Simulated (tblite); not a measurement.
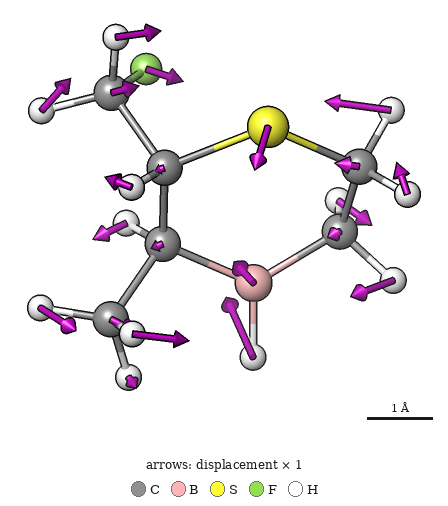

This is a relaxation of C6H12BFS. The starting structure is drawn; purple arrows show the displacements, at their true length. The two geometries are superimposed by the best rigid fit.

A ball-and-stick model, seen at a tilt.

Theory: GFN2-xTB geometry optimisation, gas phase in tblite. 

Describe the change and its energy.

Over 150 geometry steps the energy falls by 108.0 kJ/mol. The atom that moves furthest after the best rigid fit is an H atom (1.64 Å). Largest moves by element: H 1.64 Å, S 0.89 Å, B 0.73 Å, F 0.64 Å, C 0.50 Å. Near-neighbour distances that change, for instance: C–S 1.769 → 1.830 Å, C–S 1.783 → 1.819 Å, C–C 1.497 → 1.533 Å, C–H 1.117 → 1.089 Å. Among the angles between lasting bonds that change: C–S–C 117.6° → 99.7°, C–B–C 126.6° → 121.3°, H–C–H 110.8° → 105.7°. Groups turn about C–C by about 70°, B–C by about 70°, B–C by about 60°.

Timing: the GFN2-xTB geometry optimisation behind this (21 atoms in its input) took 2.1 s on one thread of Arm Neoverse N1, with a peak memory of 0.18 GiB. The host was shared with other jobs.
